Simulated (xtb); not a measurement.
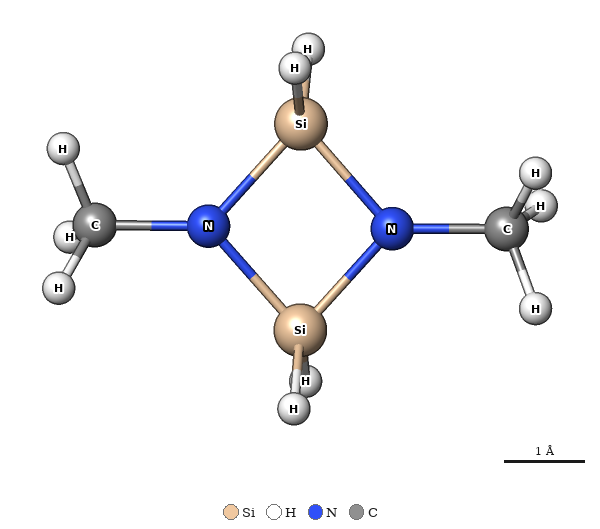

The structure as given in the input (ball-and-stick view, seen on its broad side).

**Run report: C2H10N2Si2, energy and gradient calculation**

- system: C2H10N2Si2 (cyclo-(H2SiNMe)2), multiplicity 3
- method: GFN1-xTB (xtb 6.7.1)

The geometry is that of the parent species in another charge or spin state. The geometry comes from this level: GFN2-xTB.

### Input (input.xyz)
```
16
C2H10N2Si2
Si     0.242580     0.378570     1.224070
H      1.222970    -0.296220     2.077330
H     -0.408720     1.489140     1.918730
N     -0.855390    -0.680240     0.378270
C     -1.829900    -1.610420     0.864340
Si    -0.251460    -0.369440    -1.224600
H     -1.222980     0.255340    -2.122300
H      0.443440    -1.486250    -1.868170
N      0.788520     0.751880    -0.385840
C      1.829520     1.610670    -0.865070
H     -2.520520    -1.879740     0.064340
H     -2.402790    -1.169000     1.683560
H     -1.366410    -2.532460     1.237060
H      1.488990     2.183100    -1.732280
H      2.123140     2.310770    -0.082860
H      2.719000     1.044310    -1.166590
```

Run on 1 thread of Intel Xeon (Granite Rapids), 96 GiB of memory available, shared host.

Launched with:
```bash
xtb input.xyz --grad --uhf 2 --gfn 1 --json > run.log
```

### Log
```
* xtb version 6.7.1
   ID    Z sym.   atoms
    1   14 Si     1, 6
    2    1 H      2, 3, 7, 8, 11-16
    3    7 N      4, 9
    4    6 C      5, 10

           -------------------------------------------------
          |                Calculation Setup                |
           -------------------------------------------------

          program call               : xtb input.xyz --grad --uhf 2 --gfn 1 --json
          coordinate file            : input.xyz
          omp threads                :                     1

           -------------------------------------------------
          |                 G F N 1 - x T B                 |
           -------------------------------------------------

      * Hamiltonian:
        H0-scaling (s, p, d)           1.850000    2.250000    2.000000
        zeta-weighting                 0.000000
      * Dispersion:
        s8                             2.400000
        a1                             0.630000
        a2                             5.000000
        s9                             0.000000
      * Repulsion:
        kExp                           1.500000
        rExp                           1.000000
      * Coulomb:
        alpha                          2.000000
        third order                    atomic
        anisotropic                    false
      * Halogen bond correction:
        rad-scale                      1.300000
        damping                        0.440000

          ...................................................
          :                      SETUP                      :
          :.................................................:
          :  # basis functions                  56          :
          :  # atomic orbitals                  54          :
          :  # shells                           34          :
          :  # electrons                        36          :
          :  # halogen bonds                     0          :
          :  max. iterations                   250          :
          :  Hamiltonian                  GFN1-xTB          :
          :  restarted?                      false          :
          :  GBSA solvation                  false          :
          :  PC potential                    false          :
          :  electronic temp.          300.0000000     K    :
          :  accuracy                    1.0000000          :
          :  -> integral cutoff          0.2500000E+02      :
          :  -> integral neglect         0.1000000E-07      :
          :  -> SCF convergence          0.1000000E-05 Eh   :
          :  -> wf. convergence          0.2000000E-04 e    :
          :  Broyden damping             0.4000000          :
          :  net charge                          0          :
          :  unpaired electrons                  2          :
          ...................................................

 iter      E             dE          RMSdq      gap      omega  full diag
   1    -19.7490495 -0.197490E+02  0.706E+00    0.66       0.0  T
   2    -19.8112014 -0.621519E-01  0.426E+00    0.54       1.0  T
   3    -19.8096552  0.154619E-02  0.100E+00    0.55       1.0  T
   4    -19.7998518  0.980341E-02  0.715E-01    0.61       1.0  T
   5    -19.8049137 -0.506190E-02  0.564E-01    0.59       1.0  T
   6    -19.8140146 -0.910089E-02  0.129E-01    0.55       1.0  T
   7    -19.8144445 -0.429902E-03  0.236E-02    0.55       1.1  T
   8    -19.8144472 -0.266294E-05  0.201E-02    0.55       1.2  T
   9    -19.8144515 -0.436951E-05  0.538E-03    0.54       4.6  T
  10    -19.8144517 -0.141981E-06  0.189E-03    0.54      13.2  T
  11    -19.8144517 -0.403894E-07  0.311E-04    0.54      80.3  T
  12    -19.8144517 -0.119224E-08  0.817E-05    0.54     306.1  T
  13    -19.8144517 -0.888889E-10  0.546E-06    0.54    4576.8  T

   *** convergence criteria satisfied after 13 iterations ***

         #    Occupation            Energy/Eh            Energy/eV
      -------------------------------------------------------------
         1        2.0000           -0.7516345             -20.4530
       ...           ...                  ...                  ...
        13        2.0000           -0.4675984             -12.7240
        14        2.0000           -0.4546126             -12.3706
        15        2.0000           -0.4432295             -12.0609
        16        2.0000           -0.4326775             -11.7738
        17        1.9959           -0.4131464             -11.2423
        18        1.0041           -0.4026980             -10.9580
        19        1.0000           -0.2014332              -5.4813 (HOMO)
        20        0.0000           -0.1814566              -4.9377 (LUMO)
        21                         -0.1465753              -3.9885
        22                         -0.1411849              -3.8418
        23                         -0.1351142              -3.6766
        24                         -0.1192289              -3.2444
       ...                                ...                  ...
        54                          1.8900966              51.4321
      -------------------------------------------------------------
                  HL-Gap            0.0199766 Eh            0.5436 eV
             Fermi-level           -0.2996835 Eh           -8.1548 eV

 transition dipole moment (au) for excitation:          18          19
     X       Y       Z
   0.0868  -0.0826   0.0080  total (au/Debye):    0.120   0.305
 dE (eV)             :    5.477
 oscillator strength :  0.27352E-02

 SCC (total)                   0 d,  0 h,  0 min,  0.018 sec
 SCC setup                      ...        0 min,  0.000 sec (  0.444%)
 Dispersion                     ...        0 min,  0.000 sec (  0.320%)
 classical contributions        ...        0 min,  0.000 sec (  0.106%)
 integral evaluation            ...        0 min,  0.003 sec ( 18.634%)
 iterations                     ...        0 min,  0.004 sec ( 22.365%)
 molecular gradient             ...        0 min,  0.007 sec ( 36.614%)
 printout                       ...        0 min,  0.004 sec ( 21.484%)

         :::::::::::::::::::::::::::::::::::::::::::::::::::::
         ::                     SUMMARY                     ::
         :::::::::::::::::::::::::::::::::::::::::::::::::::::
         :: total energy             -19.609909516479 Eh    ::
         :: gradient norm              0.113497400814 Eh/a0 ::
         :: HOMO-LUMO gap              0.543590927515 eV    ::
         ::.................................................::
         :: SCC energy               -19.814451718154 Eh    ::
         :: -> electrostatic           0.019080507370 Eh    ::
         :: repulsion energy           0.211396932555 Eh    ::
         :: dispersion energy         -0.006854730880 Eh    ::
         :: halogen bond corr.         0.000000000000 Eh    ::
         :: add. restraining           0.000000000000 Eh    ::
         :: total charge               0.000000000005 e     ::
         :::::::::::::::::::::::::::::::::::::::::::::::::::::

           -------------------------------------------------
          |                Property Printout                |
           -------------------------------------------------

    * Orbital Energies and Occupations

         #    Occupation            Energy/Eh            Energy/eV
      -------------------------------------------------------------
         1        2.0000           -0.7516345             -20.4530
       ...           ...                  ...                  ...
         7        2.0000           -0.5400760             -14.6962
         8        2.0000           -0.5392393             -14.6734
         9        2.0000           -0.5368214             -14.6077
        10        2.0000           -0.5244148             -14.2701
        11        2.0000           -0.5145157             -14.0007
        12        2.0000           -0.4877575             -13.2726
        13        2.0000           -0.4675984             -12.7240
        14        2.0000           -0.4546126             -12.3706
        15        2.0000           -0.4432295             -12.0609
        16        2.0000           -0.4326775             -11.7738
        17        1.9959           -0.4131464             -11.2423
        18        1.0041           -0.4026980             -10.9580
        19        1.0000           -0.2014332              -5.4813 (HOMO)
        20        0.0000           -0.1814566              -4.9377 (LUMO)
        21                         -0.1465753              -3.9885
        22                         -0.1411849              -3.8418
        23                         -0.1351142              -3.6766
        24                         -0.1192289              -3.2444
        25                         -0.0736462              -2.0040
        26                         -0.0720202              -1.9598
        27                         -0.0700346              -1.9057
        28                         -0.0635943              -1.7305
        29                         -0.0572828              -1.5587
        30                         -0.0507832              -1.3819
       ...                                ...                  ...
        54                          1.8900966              51.4321
      -------------------------------------------------------------
                  HL-Gap            0.0199766 Eh            0.5436 eV
             Fermi-level           -0.2996835 Eh           -8.1548 eV

  Mulliken/CM5 charges         n(s)   n(p)   n(d)
     1Si    0.25847  0.15257   1.128  1.830  0.783
     2H    -0.06908  0.02067   1.069  0.000  0.000
     3H    -0.06749  0.02270   1.067  0.000  0.000
     4N    -0.25307 -0.43596   1.506  3.747  0.000
     5C     0.07324 -0.00380   0.981  2.946  0.000
     6Si    0.25971  0.15382   1.129  1.828  0.783
     7H    -0.06748  0.02272   1.067  0.000  0.000
     8H    -0.06905  0.02072   1.069  0.000  0.000
     9N    -0.25300 -0.43592   1.506  3.747  0.000
    10C     0.07322 -0.00385   0.981  2.946  0.000
    11H     0.00681  0.06981   0.993  0.000  0.000
    12H     0.01679  0.07902   0.983  0.000  0.000
    13H     0.03364  0.09431   0.966  0.000  0.000
    14H     0.02025  0.08219   0.980  0.000  0.000
    15H     0.00472  0.06791   0.995  0.000  0.000
    16H     0.03230  0.09309   0.968  0.000  0.000

Wiberg/Mayer (AO) data.
largest (>0.10) Wiberg bond orders for each atom

 ---------------------------------------------------------------------------
     #   Z sym  total        # sym  WBO       # sym  WBO       # sym  WBO
 ---------------------------------------------------------------------------
     1  14 Si   4.509 --     9 N    1.008     4 N    1.004     3 H    0.934
                             2 H    0.934     6 Si   0.415
     2   1 H    0.991 --     1 Si   0.934
     3   1 H    0.991 --     1 Si   0.934
     4   7 N    3.367 --     6 Si   1.009     1 Si   1.004     5 C    1.002
                             9 N    0.213
     5   6 C    3.968 --     4 N    1.002    11 H    0.974    12 H    0.963
                            13 H    0.941
     6  14 Si   4.511 --     4 N    1.009     9 N    1.006     7 H    0.934
                             8 H    0.934     1 Si   0.415
     7   1 H    0.991 --     6 Si   0.934
     8   1 H    0.991 --     6 Si   0.934
     9   7 N    3.367 --     1 Si   1.008     6 Si   1.006    10 C    1.002
                             4 N    0.213
    10   6 C    3.968 --     9 N    1.002    15 H    0.976    14 H    0.959
                            16 H    0.943
    11   1 H    1.056 --     5 C    0.974
    12   1 H    1.046 --     5 C    0.963
    13   1 H    1.027 --     5 C    0.941
    14   1 H    1.042 --    10 C    0.959
    15   1 H    1.058 --    10 C    0.976
    16   1 H    1.029 --    10 C    0.943
 ---------------------------------------------------------------------------

Topologies differ in total number of bonds
Writing topology from bond orders to xtbtopo.mol

 dipole moment from electron density (au)
     X       Y       Z
   0.0985  -0.1193  -0.0132  total (Debye):    0.395

           -------------------------------------------------
          | TOTAL ENERGY              -19.609909516479 Eh   |
          | GRADIENT NORM               0.113497400814 Eh/α |
          | HOMO-LUMO GAP               0.543590927515 eV   |
           -------------------------------------------------

------------------------------------------------------------------------
------------------------------------------------------------------------
 total:
 *  cpu-time:     0 d,  0 h,  0 min,  0.025 sec
 * ratio c/w:     0.999 speedup
 SCF:
 *  cpu-time:     0 d,  0 h,  0 min,  0.018 sec
 * ratio c/w:     0.999 speedup
```

### Standard error
```
normal termination of xtb
```

### Key numbers

| quantity | value |
| --- | --- |
| outcome | converged |
| electrons treated | 36 |
| total energy | −19.609910 hartree |
| dispersion energy | −0.006855 hartree |
| basis functions | 56 |
| largest force | 3.819 eV/Å |
| dipole moment | 0.39 D |
| peak memory | 0.07 GiB |
